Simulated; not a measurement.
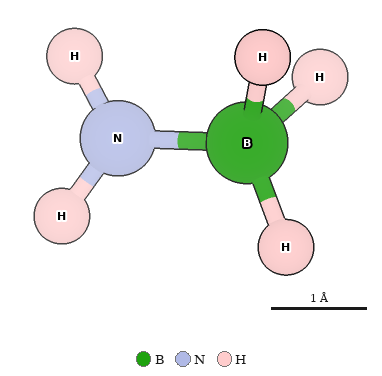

*The structure (ball-and-stick view, seen at a tilt).*

Bond lengths as drawn: B–H 1.21 to 1.27 Å, B–N 1.45 Å and H–N 1.02 Å.

Run report: BNH5, single-point calculation

The run: single-point calculation of BNH5, multiplicity 2. Method and program: r2SCAN/def2-TZVPP, UKS.

The geometry was optimised with B3LYP/def2-SVP.

## The input
```yaml
crystal:
  periodic: [false, false, false]
  atoms:
    - {symbol: B, position_ang: [-0.092767, 0.161617, -0.720961]}
    - {symbol: "N", position_ang: [0.382693, -0.083200, 0.631307]}
    - {symbol: H, position_ang: [0.093307, -0.734558, -1.512747]}
    - {symbol: H, position_ang: [-1.271649, 0.628339, -0.691505]}
    - {symbol: H, position_ang: [0.265908, 1.314978, -1.107828]}
    - {symbol: H, position_ang: [0.284225, 0.592769, 1.384199]}
    - {symbol: H, position_ang: [0.844483, -0.940644, 0.921237]}
basis:
  gaussian: {orbitals: def2-TZVPP}
magnetization: {spin_polarized: true, initial_magnetization: 1}
hamiltonian: {xc: {name: r2SCAN}}
```

Machine: 1 thread of Arm Neoverse V2, 24 GiB of memory available, shared host.

Launch command:
```bash
dft run in.yaml --threads 1 --pin off --max-ram 3480MiB --events-out events.jsonl --progress --plain --runs-dir runs
```

## Log
```
Functional definition: r2SCAN
  name "r2SCAN"
  parameter k0 = 0.174
  parameter k1 = 0.065
  parameter a1 = 4.9479
  exchange = r2scan_x(k0 = k0, k1 = k1, a1 = a1)
  correlation = r2scan_c
619 factors; their error is unknown
mean field evaluation 1: about -2239.1634 eV, gradient 4.0e1 eV
mean field evaluation 2: about -2227.4323 eV, gradient 6.1e1 eV
mean field evaluation 4: about -2245.9120 eV, gradient 5.1e0 eV
mean field evaluation 8: about -2246.0579 eV, gradient 8.3e-2 eV
mean field evaluation 16: about -2246.0502 eV, gradient 1.6e-4 eV
mean field -2246.05019002 eV, -82.5408220558 hartree, gradient 5.8e-5 eV, S^2 0.759481; 0 other end points of the search recorded, 0 dependent functions left out
reference -2246.05020320 eV, -82.5408225401 hartree; 9, 8 occupied and 123, 124 virtual orbitals, 619 factors
Total energy: -2246.05020320 eV, -82.5408225401 hartree
```

## Results in brief

```json
{"quantity": "outcome", "value": "converged"}
{"quantity": "total energy", "value": "−82.540823 hartree"}
{"quantity": "basis functions", "value": "132"}
{"quantity": "⟨S²⟩", "value": "0.759"}
{"quantity": "SCF solution under orbital rotations", "value": "stable"}
{"quantity": "wall time", "value": "4.2 s"}
{"quantity": "peak memory", "value": "0.16 GiB"}
```
